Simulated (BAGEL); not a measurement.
**CH5FOSi (SMILES C[SiH](O)F): HF/6-31G(d) (density fitting with qzvpp-jkfit, spherical functions)**

What is the vertical singlet–triplet gap of CH5FOSi at HF/6-31G* (density fitting with qzvpp-jkfit, spherical functions)? 

Program for the calculation: BAGEL 1.2.2.

**1. The structure to begin with**

The species is CH5FOSi (9 atoms), meant as a singlet with charge 0. As SMILES, `C[SiH](O)F`. The coordinates come from a PBE0-D4/def2-TZVP relaxation. This is one conformer, not always the lowest.

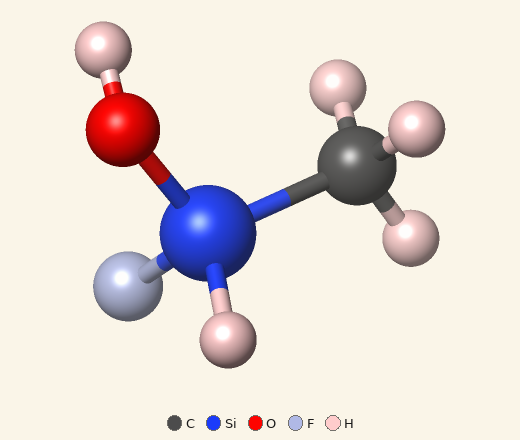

The structure, seen from a chosen angle (carbon dark grey, silicon blue, oxygen red, fluorine light blue, hydrogen pink).

**2. A single-point energy at HF/6-31G(d) (density fitting with qzvpp-jkfit, spherical functions)**

calc.json reads:

```json
{ "bagel" : [

{
  "title" : "molecule",
  "basis" : "6-31gs.json",
  "df_basis" : "qzvpp-jkfit",
  "angstrom" : "true",
  "geometry" : [
    { "atom" : "C", "xyz" : [      -1.059200,       0.382700,       0.202100 ] },
    { "atom" : "Si", "xyz" : [       0.598700,      -0.059400,      -0.491700 ] },
    { "atom" : "O", "xyz" : [       1.699800,      -0.426000,       0.658800 ] },
    { "atom" : "F", "xyz" : [       0.386100,      -1.319200,      -1.457200 ] },
    { "atom" : "H", "xyz" : [      -1.759300,       0.624200,      -0.601500 ] },
    { "atom" : "H", "xyz" : [      -0.982100,       1.251700,       0.860100 ] },
    { "atom" : "H", "xyz" : [      -1.484000,      -0.445000,       0.776700 ] },
    { "atom" : "H", "xyz" : [       1.214000,       1.018000,      -1.292600 ] },
    { "atom" : "H", "xyz" : [       1.474600,      -1.073100,       1.328200 ] }
  ]
},

{
  "title" : "hf"
},

{
  "title" : "print",
  "file" : "orbitals.molden",
  "orbitals" : "true"
}

]}
```

The basis set 6-31G* is read from a file made from the Basis Set Exchange's data (not shown).

Run with:

```console
$ BAGEL_NUM_THREADS=1 BAGEL calc.json > calc.out
```

Log:

```text
* using 1 threads per process

  ===============================================================
  ===============================================================

  *** Geometry ***

  { "atom" : "C", "xyz" : [     -2.001598,      0.723198,      0.381914 ] },
  { "atom" : "Si", "xyz" : [      1.131379,     -0.112250,     -0.929178 ] },
  { "atom" : "O", "xyz" : [      3.212156,     -0.805023,      1.244952 ] },
  { "atom" : "F", "xyz" : [      0.729623,     -2.492927,     -2.753709 ] },
  { "atom" : "H", "xyz" : [     -3.324595,      1.179567,     -1.136670 ] },
  { "atom" : "H", "xyz" : [     -1.855900,      2.365370,      1.625353 ] },
  { "atom" : "H", "xyz" : [     -2.804354,     -0.840928,      1.467750 ] },
  { "atom" : "H", "xyz" : [      2.294128,      1.923741,     -2.442660 ] },
  { "atom" : "H", "xyz" : [      2.786590,     -2.027865,      2.509934 ] },

  Number of auxiliary basis functions:      447

  Since a DF basis is specified, we compute 2- and 3-index integrals:
    o Being stored without compression. Storage requirement is 0.018 GB

  Number of basis functions:       70
  Number of electrons      :       42

    * METHOD: MOLECULE                             0.19

  *** RHF ***

  === Nuclear Repulsion ===
   183.3301962039

      * DIIS with orbital gradients will be used.

  === RHF iteration (6-31gs.json) ===
      0       -503.86080298          0.02571938           0.04
      1       -504.03264403          0.01514874           0.04
      2       -504.11269663          0.00159361           0.04
      3       -504.11386811          0.00043927           0.04
      4       -504.11396082          0.00007455           0.04
      5       -504.11396421          0.00001950           0.04
      6       -504.11396442          0.00000978           0.04
      7       -504.11396447          0.00000150           0.04
      8       -504.11396447          0.00000059           0.04
      9       -504.11396447          0.00000021           0.04
     10       -504.11396447          0.00000006           0.04
     11       -504.11396447          0.00000002           0.04
     12       -504.11396447          0.00000001           0.04
    * SCF iteration converged.

    * Permanent dipole moment:
           (    0.581392,    -0.098861,    -0.699098) a.u.

    * METHOD: HF                                   0.67

    * METHOD: PRINT                                0.01

  ===============================================================
```

Run time: 1 s. Hardware: 1 thread of Arm Neoverse V1, shared host; peak memory 0.094 GiB.

**3. The triplet at the same level**

hf.json reads:

```json
{ "bagel" : [

{
  "title" : "molecule",
  "basis" : "6-31gs.json",
  "df_basis" : "qzvpp-jkfit",
  "angstrom" : true,
  "geometry" : [
    { "atom" : "C", "xyz" : [      -1.059200,       0.382700,       0.202100 ] },
    { "atom" : "Si", "xyz" : [       0.598700,      -0.059400,      -0.491700 ] },
    { "atom" : "O", "xyz" : [       1.699800,      -0.426000,       0.658800 ] },
    { "atom" : "F", "xyz" : [       0.386100,      -1.319200,      -1.457200 ] },
    { "atom" : "H", "xyz" : [      -1.759300,       0.624200,      -0.601500 ] },
    { "atom" : "H", "xyz" : [      -0.982100,       1.251700,       0.860100 ] },
    { "atom" : "H", "xyz" : [      -1.484000,      -0.445000,       0.776700 ] },
    { "atom" : "H", "xyz" : [       1.214000,       1.018000,      -1.292600 ] },
    { "atom" : "H", "xyz" : [       1.474600,      -1.073100,       1.328200 ] }
  ]
},

{
  "title" : "rohf",
  "nopen" : 2
},

{
  "title" : "print",
  "file" : "orbitals.molden",
  "orbitals" : true
}

]}
```

The basis set 6-31G* is read from a file made from the Basis Set Exchange's data (not shown).

Run with:

```console
$ BAGEL_NUM_THREADS=1 BAGEL hf.json > hf.out
```

Log:

```text
* using 1 threads per process

  ===============================================================
  ===============================================================

  *** Geometry ***

  { "atom" : "C", "xyz" : [     -2.001598,      0.723198,      0.381914 ] },
  { "atom" : "Si", "xyz" : [      1.131379,     -0.112250,     -0.929178 ] },
  { "atom" : "O", "xyz" : [      3.212156,     -0.805023,      1.244952 ] },
  { "atom" : "F", "xyz" : [      0.729623,     -2.492927,     -2.753709 ] },
  { "atom" : "H", "xyz" : [     -3.324595,      1.179567,     -1.136670 ] },
  { "atom" : "H", "xyz" : [     -1.855900,      2.365370,      1.625353 ] },
  { "atom" : "H", "xyz" : [     -2.804354,     -0.840928,      1.467750 ] },
  { "atom" : "H", "xyz" : [      2.294128,      1.923741,     -2.442660 ] },
  { "atom" : "H", "xyz" : [      2.786590,     -2.027865,      2.509934 ] },

  Number of auxiliary basis functions:      447

  Since a DF basis is specified, we compute 2- and 3-index integrals:
    o Being stored without compression. Storage requirement is 0.018 GB

  Number of basis functions:       70
  Number of electrons      :       42

    * METHOD: MOLECULE                             0.19

  *** Open-shell HF ***

  === Nuclear Repulsion ===
   183.3301962039

      * DIIS with orbital gradients will be used.

  === ROHF iteration (6-31gs.json) ===
      0       -503.40904666          0.05315685           0.09
      1       -503.53304038          0.04592656           0.09
      2       -503.60352386          0.03577888           0.09
      3       -503.73829173          0.00355003           0.09
      4       -503.74138075          0.00203274           0.09
      5       -503.74459761          0.00169061           0.09
      6       -503.74812920          0.00130265           0.09
      7       -503.74970675          0.00139599           0.09
      8       -503.74981279          0.00125671           0.09
      9       -503.74982460          0.00141518           0.09
     10       -503.74914001          0.00115691           0.09
     11       -503.74883102          0.00109640           0.09
     12       -503.74737507          0.00063437           0.08
     13       -503.74747075          0.00046981           0.09
     14       -503.74736119          0.00029961           0.09
     15       -503.74749305          0.00013666           0.09
     16       -503.74761422          0.00010305           0.09
     17       -503.74763454          0.00007389           0.09
     18       -503.74768572          0.00005673           0.09
     19       -503.74770355          0.00004466           0.09
     20       -503.74770984          0.00003813           0.09
     21       -503.74771751          0.00003267           0.09
     22       -503.74771979          0.00002977           0.09
     23       -503.74772379          0.00002623           0.08
     24       -503.74772241          0.00002880           0.08
     25       -503.74772566          0.00002818           0.08
     26       -503.74772585          0.00002727           0.08
     27       -503.74772495          0.00002704           0.08
     28       -503.74772512          0.00002609           0.08
     29       -503.74772424          0.00002612           0.08
     30       -503.74772361          0.00002627           0.08
     31       -503.74772330          0.00002627           0.08
     32       -503.74772343          0.00002619           0.08
     33       -503.74772263          0.00002620           0.08
     34       -503.74772463          0.00002615           0.08
     35       -503.74772487          0.00002632           0.08
     36       -503.74772517          0.00002576           0.08
     37       -503.74772431          0.00002557           0.08
     38       -503.74772387          0.00002610           0.09
     39       -503.74772476          0.00002629           0.08
     40       -503.74772393          0.00002600           0.09
     41       -503.74772302          0.00002672           0.08
     42       -503.74772393          0.00002624           0.08
     43       -503.74772362          0.00002656           0.08
     44       -503.74772555          0.00002434           0.09
     45       -503.74772502          0.00002364           0.09
     46       -503.74772666          0.00002055           0.08
     47       -503.74773044          0.00001413           0.08
     48       -503.74773047          0.00000886           0.09
     49       -503.74772494          0.00000574           0.09
     50       -503.74772503          0.00000302           0.09
     51       -503.74772384          0.00000179           0.08
     52       -503.74772373          0.00000100           0.09
     53       -503.74772354          0.00000058           0.09
     54       -503.74772335          0.00000035           0.08
     55       -503.74772338          0.00000027           0.09
     56       -503.74772334          0.00000017           0.08
     57       -503.74772336          0.00000012           0.09
     58       -503.74772335          0.00000010           0.09
     59       -503.74772336          0.00000008           0.08
     60       -503.74772336          0.00000008           0.08
     61       -503.74772336          0.00000008           0.08
     62       -503.74772337          0.00000008           0.08
     63       -503.74772337          0.00000008           0.08
     64       -503.74772337          0.00000008           0.08
     65       -503.74772338          0.00000007           0.08
     66       -503.74772338          0.00000006           0.08
     67       -503.74772338          0.00000005           0.08
     68       -503.74772338          0.00000005           0.08
     69       -503.74772337          0.00000004           0.08
     70       -503.74772337          0.00000004           0.08
     71       -503.74772337          0.00000004           0.08
     72       -503.74772337          0.00000003           0.08
     73       -503.74772337          0.00000003           0.08
     74       -503.74772338          0.00000002           0.08
     75       -503.74772337          0.00000001           0.08
     76       -503.74772337          0.00000001           0.08
     77       -503.74772337          0.00000001           0.08
    * SCF iteration converged.

    * S^2 (ROHF) is 2.0000

    * Permanent dipole moment:
           (    1.568957,    -0.836278,    -0.042667) a.u.

    * METHOD: ROHF                                 6.71

    * METHOD: PRINT                                0.01

  ===============================================================
```

Run time: 7.2 s. Hardware: 1 thread of Arm Neoverse V1, shared host; peak memory 0.094 GiB.

**4. Outcome**

At HF/6-31G* (density fitting with qzvpp-jkfit, spherical functions):

| quantity | value |
| --- | --- |
| singlet: total energy | -504.11396 Eh |
| singlet: dipole moment | 2.32 D |
| singlet: HOMO energy | -12.37 eV |
| singlet: LUMO energy | 4.92 eV |
| singlet: HOMO–LUMO gap | 17.29 eV |
| triplet: total energy | -503.74772 Eh |
| triplet: dipole moment | 4.52 D |
| triplet: ⟨S²⟩ | 2.000 |
| vertical energy of the triplet above the singlet | 9.966 eV |

What this shows: At this shape the triplet lies 9.97 eV (962 kJ/mol) above the singlet.
